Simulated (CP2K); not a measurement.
**C3H5O (SMILES C=C[CH]O) at PM3**

Aim: the energy difference between two shapes of C3H5O at PM3, from 2 runs. 

The results are computed with CP2K 2026.2.

3 further runs of the same task are left out: 3 set aside as unsound or not needed.

### 1 Starting point

The species is C3H5O (9 atoms), meant as a doublet with charge 0. As SMILES, `C=C[CH]O`. The coordinates come from a GFN2-xTB relaxation.

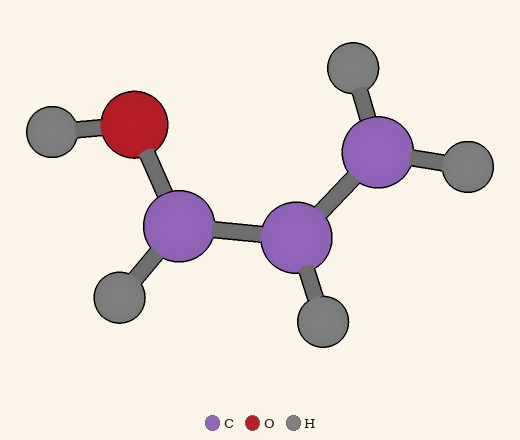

The structure, seen from a chosen angle (carbon purple, oxygen red, hydrogen grey).

### 2 Energy and gradient at PM3

Input file molecule.xyz:

```xyz
9

C     -0.014820     1.122400    -0.958230
C      0.435470    -0.116780    -0.597290
C      0.080760    -0.784280     0.559730
O     -0.778210    -0.231900     1.462500
H      0.299040     1.586490    -1.874120
H     -0.696590     1.660830    -0.326480
H      1.124210    -0.640510    -1.246650
H      0.476100    -1.764510     0.781740
H     -0.925950    -0.831730     2.198810
```

Input file calc.inp:

```
&FORCE_EVAL
 METHOD QS
 &DFT
  MULTIPLICITY 2
  UKS T
  &QS
   METHOD PM3
   EPS_DEFAULT 1.0E-10
   &SE
    &COULOMB
     CUTOFF [angstrom] 50
     RC_RANGE [angstrom] 0
    &END
    &EXCHANGE
     CUTOFF [angstrom] 50
     RC_RANGE [angstrom] 0
    &END
   &END
  &END
  ! no periodic images
  &POISSON
   PERIODIC NONE
   POISSON_SOLVER ANALYTIC
  &END
  &SCF
   SCF_GUESS ATOMIC
   EPS_SCF 1.0E-07
   MAX_SCF 150
   ADDED_MOS 2
   &DIAGONALIZATION
    ALGORITHM STANDARD
   &END
   &MIXING
    METHOD DIRECT_P_MIXING
    ALPHA 0.4
   &END
  &END
  ! extra output
  &PRINT
   &MOMENTS
    PERIODIC F
    REFERENCE COM
    MAX_MOMENT 1
   &END
   &MO ON
    ENERGIES T
    OCCUPATION_NUMBERS T
    NDIGITS 6
    &EACH
     QS_SCF 0
    &END
    ADD_LAST NUMERIC
   &END
   &HIRSHFELD OFF
   &END
  &END
 &END
 ! structure
 &SUBSYS
  &CELL
   ABC 14.1 15.4 16.1
   PERIODIC NONE
  &END
  &TOPOLOGY
   COORD_FILE_NAME molecule.xyz
   COORD_FILE_FORMAT XYZ
   &CENTER_COORDINATES
   &END
  &END
 &END
 ! extra output
 &PRINT
  &FORCES ON
  &END
 &END
&END

&GLOBAL
 PROJECT calc
 RUN_TYPE ENERGY_FORCE
 PRINT_LEVEL MEDIUM
&END
```

Run with:

```
$ OMP_NUM_THREADS=1 cp2k.psmp -i calc.inp -o calc.out
```

What it wrote:

```text
CP2K| version string:                                       CP2K version 2026.2
[...]
 GLOBAL| Method name                                                        CP2K
[...]
 GLOBAL| Run type                                                   ENERGY_FORCE
[...]
                             - Atoms:                                          9
[...]
                             - Spherical basis functions:                     21
[...]
 Number of electrons:                                                         12
[...]
     1 P_Mix/Diag. 0.40E+00    0.0     0.33721268       -20.2196464483 -2.02E+01
[...]
    27 DIIS/Diag.  0.54E-07    0.0     0.00000006       -26.6483146082 -2.70E-13
  *** SCF run converged in    27 steps ***
  Core-core repulsion energy [eV]:                           1415.55165816753060
  Core Hamiltonian energy [eV]:                             -1128.05418973722635
  Two-electron integral energy [eV]:                        -2025.26997272647782
  Electronic energy [eV]:                                   -2140.68917610046537
  Total energy [eV]:                                         -725.13751793293454
  Atomic reference energy [eV]:                               724.50954043914237
  Heat of formation [kcal/mol]:                               -14.48150618031717
[...]
 SE_DIPOLE| Moment [Debye]         -0.28976668       1.40824881      -0.72885842
 SE_DIPOLE| Derivative [a.u.]       0.00000000       0.00000000       0.00000000
 ENERGY| Total FORCE_EVAL ( QS ) energy [hartree]            -26.648314608160547
 FORCES| Atomic forces [hartree/bohr]
 FORCES|   Atom     x               y               z               |f|
 FORCES|      1 -6.21401766E-04 -4.56150733E-04  1.50230217E-03   1.68852760E-03
 FORCES|      2 -9.52625388E-05  8.03342668E-03 -6.75829723E-03   1.04985523E-02
 FORCES|      3 -1.30696282E-02 -7.93929890E-03  2.77559133E-02   3.16897203E-02
 FORCES|      4  5.96020298E-04 -1.50202882E-03  1.04481426E-04   1.61933540E-03
 FORCES|      5  9.45338788E-04  4.43565148E-03 -5.40364841E-03   7.05464993E-03
 FORCES|      6 -4.79481512E-03  6.93491716E-03  1.55711900E-03   8.57367760E-03
 FORCES|      7  6.43789715E-03 -4.71316090E-03 -6.32295193E-03   1.01803795E-02
 FORCES|      8  3.29649084E-03 -9.07420301E-03  2.65070740E-03   1.00117062E-02
 FORCES|      9  7.30536058E-03  4.28084704E-03 -1.50856258E-02   1.72994234E-02
 FORCES| Sum     5.41233725E-16  9.99200722E-16  3.12250226E-17
 FORCES| Total atomic force                                       1.13679859E-15
[...]
```

Wall time 1.9 s (1 thread of AMD EPYC 7R43 (Zen 3), shared host); peak memory 0.18 GiB.

### 3 The distorted shape

Input file molecule.xyz:

```xyz
9

C     -0.055698     1.094307    -0.998888
C      0.425940    -0.134979    -0.620434
C      0.036946    -0.818770     0.510133
O     -0.767171    -0.309044     1.416327
H      0.319427     1.656370    -1.768332
H     -0.788760     1.664316    -0.315933
H      1.130809    -0.605523    -1.238248
H      0.522906    -1.815669     0.757960
H     -0.876227    -0.754683     2.251897
```

Input file mol.inp:

```
&GLOBAL
  PROJECT_NAME mol
  RUN_TYPE ENERGY_FORCE
  PRINT_LEVEL MEDIUM
&END GLOBAL

&FORCE_EVAL
  METHOD QUICKSTEP
  &DFT
    CHARGE 0
    MULTIPLICITY 2
    UKS T
    &QS
      METHOD PM3
      EPS_DEFAULT 1.0E-10
      &SE
        &COULOMB
          CUTOFF [angstrom] 50
          RC_RANGE [angstrom] 0
        &END COULOMB
        &EXCHANGE
          CUTOFF [angstrom] 50
          RC_RANGE [angstrom] 0
        &END EXCHANGE
      &END SE
    &END QS
    &POISSON
      PERIODIC NONE
      POISSON_SOLVER ANALYTIC
    &END POISSON
    &SCF
      SCF_GUESS ATOMIC
      EPS_SCF 1.0E-07
      MAX_SCF 150
      ADDED_MOS 2
      &DIAGONALIZATION
        ALGORITHM STANDARD
      &END DIAGONALIZATION
      &MIXING
        METHOD DIRECT_P_MIXING
        ALPHA 0.4
      &END MIXING
    &END SCF
    &PRINT
      &MOMENTS
        PERIODIC F
        REFERENCE COM
        MAX_MOMENT 1
      &END MOMENTS
      &MO ON
        ENERGIES T
        OCCUPATION_NUMBERS T
        NDIGITS 6
        &EACH
          QS_SCF 0
        &END EACH
        ADD_LAST NUMERIC
      &END MO
      &HIRSHFELD OFF
      &END HIRSHFELD
    &END PRINT
  &END DFT
  &SUBSYS
    &CELL
      ABC [angstrom] 14 15.5 16
      PERIODIC NONE
    &END CELL
    &TOPOLOGY
      COORD_FILE_NAME molecule.xyz
      COORD_FILE_FORMAT XYZ
      &CENTER_COORDINATES
      &END CENTER_COORDINATES
    &END TOPOLOGY
  &END SUBSYS
  &PRINT
    &FORCES ON
    &END FORCES
  &END PRINT
&END FORCE_EVAL
```

Run with:

```
$ OMP_NUM_THREADS=1 cp2k.psmp -i mol.inp -o mol.out
```

What it wrote:

```text
CP2K| version string:                                       CP2K version 2026.2
[...]
 GLOBAL| Method name                                                        CP2K
[...]
 GLOBAL| Run type                                                   ENERGY_FORCE
[...]
                             - Atoms:                                          9
[...]
                             - Spherical basis functions:                     21
[...]
 Number of electrons:                                                         12
[...]
     1 P_Mix/Diag. 0.40E+00    0.0     0.33313773       -20.1846984017 -2.02E+01
[...]
    26 DIIS/Diag.  0.81E-07    0.0     0.00000008       -26.6352848928 -2.77E-13
  *** SCF run converged in    26 steps ***
  Core-core repulsion energy [eV]:                           1420.46786884596008
  Core Hamiltonian energy [eV]:                             -1128.87444000572623
  Two-electron integral energy [eV]:                        -2032.75278037331873
  Electronic energy [eV]:                                   -2145.25083019238582
  Total energy [eV]:                                         -724.78296134642551
  Atomic reference energy [eV]:                               724.50954043914237
  Heat of formation [kcal/mol]:                                -6.30523641020631
[...]
 SE_DIPOLE| Moment [Debye]         -0.46205711       1.18849010      -1.23106063
 SE_DIPOLE| Derivative [a.u.]       0.00000000       0.00000000       0.00000000
 ENERGY| Total FORCE_EVAL ( QS ) energy [hartree]            -26.635284892789478
 FORCES| Atomic forces [hartree/bohr]
 FORCES|   Atom     x               y               z               |f|
 FORCES|      1 -3.61608435E-02  3.19111098E-03  6.26768901E-02   7.24305346E-02
 FORCES|      2 -2.02260607E-02  2.86515640E-02 -2.98292873E-03   3.51980612E-02
 FORCES|      3  3.30494102E-02 -6.27550359E-02  2.05686270E-02   7.38479957E-02
 FORCES|      4 -3.67631926E-02  3.79774716E-02  1.99004421E-02   5.64787418E-02
 FORCES|      5  1.48867272E-02  2.08582815E-02 -3.71758831E-02   4.51522849E-02
 FORCES|      6  1.99949932E-02 -1.78376610E-02 -2.30557224E-02   3.53489496E-02
 FORCES|      7  2.22336102E-02 -1.65687294E-02 -1.92675433E-02   3.37652846E-02
 FORCES|      8 -1.00521176E-02  1.67658668E-02 -5.95527567E-03   2.04353778E-02
 FORCES|      9  1.30374736E-02 -1.02828685E-02 -1.47086061E-02   2.21823397E-02
 FORCES| Sum     3.88578059E-16 -5.27355937E-16 -6.45317133E-16
 FORCES| Total atomic force                                       9.19527810E-16
[...]
```

Run time: 1.7 s. Hardware: 1 thread of AMD EPYC 7R43 (Zen 3), shared host; peak memory 0.18 GiB.

### 4 What came out

Level: PM3.

| quantity | value |
| --- | --- |
| first shape: total energy | -26.64831 Eh |
| first shape: dipole moment | 1.61 D |
| first shape: HOMO energy (highest over α and β) | -8.45 eV |
| first shape: LUMO energy (lowest over α and β) | 0.49 eV |
| first shape: heat of formation at this unrelaxed shape | -14.5 kcal/mol |
| first shape: largest force on an atom | 1.630 eV/Å |
| distorted shape: total energy | -26.63528 Eh |
| distorted shape: dipole moment | 1.77 D |
| distorted shape: HOMO energy (highest over α and β) | -8.29 eV |
| distorted shape: LUMO energy (lowest over α and β) | 0.63 eV |
| distorted shape: heat of formation at this unrelaxed shape | -6.3 kcal/mol |
| distorted shape: largest force on an atom | 3.797 eV/Å |
| energy change with the atoms displaced | 0.355 eV |

In words: With the atoms displaced the energy rises by 0.35 eV (34.2 kJ/mol). The first shape isn't relaxed at this level, so the change isn't measured from a minimum. The largest force (first shape) is 1.63 eV/Å: the shape isn't a stationary point for this species at this level.
